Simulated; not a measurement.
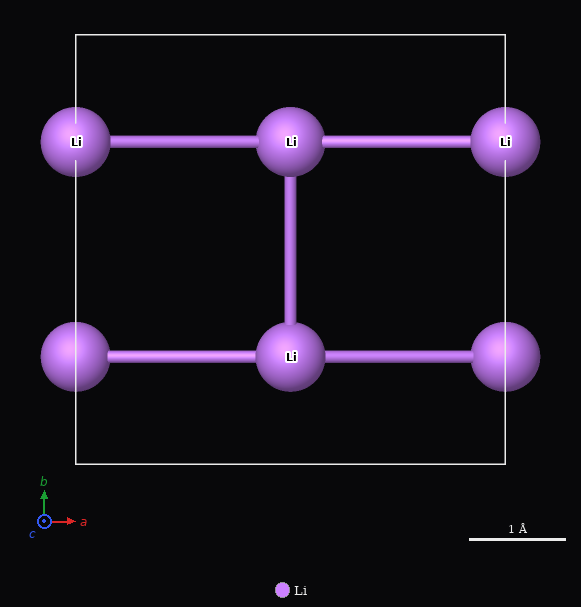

Fig. 1: The structure as given in the input (ball-and-stick view of the cell 2 times as large as that of the calculation, set on its symmetry axes, along the c axis).

## Li: single-point calculation

Li (2 atoms in the cell), computed with DFT, PBE, all-electron PAW with datasets made for the crystal, scalar-relativistic, no spin polarisation.

It belongs to a series of runs on one base structure; here: volume scaled by 0.6, crystal datasets.

### Output
```
hamiltonian.pseudopotentials.datasets: crystal makes datasets for this crystal and solves the spheres of its atoms anew in each pass: cutoff 140.0 eV, the density's 700.0 eV; recipe d34cfc170b68.33, for an error of 0.50 meV an atom under PBE, 1.0 meV for the cell; an energy difference from a run of another recipe may be off by several times the error for the cell, under r2SCAN by more, where some 0.1 meV an atom stays at smaller errors; Li in spheres of 1.159 Å, 1 of its electrons in bands, 2 on its site; only band paths and densities of states list, in semicore columns, the levels of the semicore shells that are solved separately: 1s of Li
Engine: dft, x86_64-unknown-linux-gnu
Pseudopotentials: kind: all_electron
Pseudopotential: Li, paw, valence charge 3, recommended cutoff 140 eV (normal), crystal/all_electron/pbe/scalar/gaussian/Li, Koelling and Harmon's equation, gaussian nucleus
Functional definition: PBE
  parameter kappa = 0.804
  parameter beta = 0.06672455060314922
  exchange = pbe_x(kappa = kappa, mu = beta*pi^2/3)
  correlation = pbe_c(beta = beta)
Crystal: 2 atoms, lattice volume = 24.389 Å³
Basis set: ecut = 140 eV, 95 PW (Γ), exchange–correlation on 30×30×30 points (8 copies of the dense FFT grid, shifted against one another)
Bands: 5, of which v1, the nominal top of the filled ones, is band 1 counted from 1 (0 counted from 0)
Symmetry: 16 space group operations
Space group: I41/amd (ITA 141), of the structure as read, at distance tolerance 2.9e-5 Å
k-points: 288 of 3375
Non-local potential: Li, projectors of the file, l = 0: 1, l = 1: 1
PAW form: soft (Blöchl's): semilocal exchange-correlation on the pseudo side does not see the compensation charge
PAW one-centre angular grid: Li, 110 points (default); XC on its mesh's 2063 points in the sphere
Initial density: superposition of atomic densities (neutral atoms: chi_scale 0, normalization atom)
Initial wavefunctions: pseudopotential atomic-orbital guess
Functional: x = pbe(κ = 0.804, μ = 0.2195149727645171), c = pbe(β = 0.06672455060314922)
iter 1 solved again at ethr=8.32e-4 eV; its pass at ethr=1.00e-1 eV (dr2=1.66e-2 eV) is discarded
SCF iter   1: F=—  HF=-408.795979 eV  |F-HF|=—  |Δ(HF+E_count)|=         —  Δρ=8.08e-3  dr2=1.72e-2  ethr=8.32e-4  ⟨swp⟩=3.4  Hψ=10914  notcnv=0
preconditioner: auto → none  [metal: Δε(μ)=0.005 eV  Ē_g=8.360 eV  σ=0.080 eV  W_gap=0.02  n_scr=0 (ndim 8)  ℏωp=10.6 eV  f_vac=0.000  D(μ)=0.91/eV (n_scr^D=4)]
SCF iter   2: F=—  HF=-408.702609 eV  |F-HF|=—  |Δ(HF+E_count)|=   9.34e-2  Δρ=4.79e-3  dr2=6.05e-3  ethr=8.32e-4  ⟨swp⟩=2.2  Hψ=2934  notcnv=0  defer=5
iter 3 solved again at ethr=6.17e-7 eV; its pass at ethr=3.03e-4 eV (dr2=1.23e-5 eV) is discarded
SCF iter   3: F=—  HF=-408.700470 eV  |F-HF|=—  |Δ(HF+E_count)|=   2.14e-3  Δρ=2.83e-4  dr2=1.42e-5  ethr=6.17e-7  ⟨swp⟩=2.1  Hψ=8125  notcnv=0  defer=2
SCF iter   4: F=—  HF=-408.700305 eV  |F-HF|=—  |Δ(HF+E_count)|=   1.65e-4  Δρ=1.07e-4  dr2=2.31e-6  ethr=6.17e-7  ⟨swp⟩=2.6  Hψ=2049  notcnv=0  defer=1
SCF iter   5: F=-408.700289 eV  HF=-408.700289 eV  |F-HF|=3.47e-9  |Δ(HF+E_count)|=   1.58e-5  Δρ=5.81e-6  dr2=8.97e-9  ethr=1.16e-7  ⟨swp⟩=2.5  Hψ=1985  notcnv=0  defer=1
SCF 1 converged in 5 iterations: F = -408.700290 eV  dr2 = 8.97e-9
  Residual-converged pass: ⟨swp⟩=2.8  Hψ=2099  notcnv=0  max |occ|·‖R‖ = 5.3e-6 eV (tolerance 5.3e-6 eV)  dr2=9.43e-9  dr2_onsite=1.52e-8  max |Δocc| = 1.9e-8
  greatest PAW one-centre occupation: 0.092 electrons in one spin orbital (limit 2), on the Li atom at site 1 (counted from 0), in its partial waves of l = 0
SCF converged after 5 iterations
Free energy (F): -408.700290 eV
Harris-Foulkes:  -408.700290 eV  (|F-HF|=3.47e-9)
Internal energy: -408.681533 eV  (E = F + TS)
E sigma→0 (E₀):  -408.690911 eV
Entropy (-TS):   -0.018757 eV (-9.379 meV/atom)
Past the cutoff: the bands carry plane waves up to 1.75 times it, of which those up to 1.5 times it add -0.000220 eV an atom, each by itself; the spheres take 0.000095 eV an atom off the energy for waves past 1.75 times it
By the cutoff:   a pressure is off by up to 0.007 GPa (1.2 times the spheres' own share and the shells' term, over an atom's volume, and 0.004 GPa: a bound that held against runs at twice the plane waves)
Past the cutoffs: a stress includes 0.0062 GPa for waves and charges beyond them, in addition to the slope of what the spheres take
In the spheres:  the bands' charges fall short by 1.3e-6 e at most (sound up to 1e-3), those of shells solved beside the bands by 5.9e-8 e (sound up to 5e-4)
Fermi energy:    2.800695 eV
--- Per-component energies (eV) ---
  E_band       = 2.524217
  E_kinetic    = 10.108705
  E_local      = -57.967715  (includes V_loc(G=0)·N_el)
  E_nonlocal   = 2.741457
  E_hartree    = 41.390737
  E_xc         = -13.447400
  E_vxc        = -17.621032  (∫ρ·V_xc dr)
  E_paw        = -802.393541  (= ΣΔE_a)
  E_vpaw       = -589.336794  (= ΣTr[D̂ρ^β])
  E_ewald      = -160.930896
  E_smearing   = -0.018757  (= −TS)
  E_closure    = 571.817121  (closes the sum)
  Σ components = -408.700290   (vs F -408.700290, Δ=-1.14e-13)
  The terms above E_closure are by the made datasets' own strengths, without shells solved beside the bands.
--- Forces (eV/Å), atoms counted from 1 ---
  atom   1  Li    -0.00000000    -0.00000000     0.00000000
  atom   2  Li     0.00000000    -0.00000000     0.00000000
  max |Σ_I F_I| component: 2.60e-18 eV/Å
--- Stress (GPa, compression-positive) ---
       15.258990       0.000000      -0.000000
        0.000000      15.258990      -0.000000
        0.000000       0.000000      15.619296
  P = ⅓ Tr σ = 15.3791 GPa (153.791 kbar)
  It holds what live shells' own plane waves past their cutoff add
--- Band table (eV; the first three rows and the last of 288) ---
  k-point 0: bands = ["-1.1703", "7.9206", "7.9206"]
  k-point 1: bands = ["-1.1314", "7.3639", "7.9858"]
  k-point 2: bands = ["-1.0141", "6.2975", "8.1813"]
  k-point 287: bands = ["1.7811", "1.8845", "7.2734"]
```

This output came from the following input.

### Input
```yaml
crystal:
  lattice:
    - [-2.239369288, 2.239369288, 1.2158641163]
    - [2.239369288, -2.239369288, 1.2158641163]
    - [2.239369288, 2.239369288, -1.2158641163]
  atoms:
    - { symbol: Li, position: [-0.375, -0.125, -0.25] }
    - { symbol: Li, position: [0.375, 0.125, 0.25] }
kpoints:
  mp_grid: { grid: [15, 15, 15] }
scf:
  occupations: { method: fermi_dirac, width: 0.08 }
hamiltonian:
  xc: pbe
  pseudopotentials: { kind: all_electron, datasets: crystal }
output:
  forces: true
  stress: true
  eigenvalues: true
```

Command:
```bash
dft run input.yaml --threads 1 --pin off --max-ram 2048MiB --backend cpu --events-out ev --progress --plain --runs-dir out
```

### Key numbers

| quantity | value |
| --- | --- |
| outcome | converged |
| space group (tolerance 0.01 Å) | I4₁/amd (141) |
| electrons in bands (core shells apart) | 2 |
| free energy | −408.7003 eV |
| Fermi energy | 2.801 eV |
| pressure | 15.38 GPa |
| largest force (length of the vector) | under 0.001 eV/Å |
| hardware | 1 thread of Intel Xeon (Sapphire Rapids), 16 GiB of memory available, shared host |
| wall time | 3.6 s |
| peak memory | 0.35 GiB |

### Remarks

The cell is under a pressure of 15.4 GPa at this level, so it is not at its equilibrium volume.
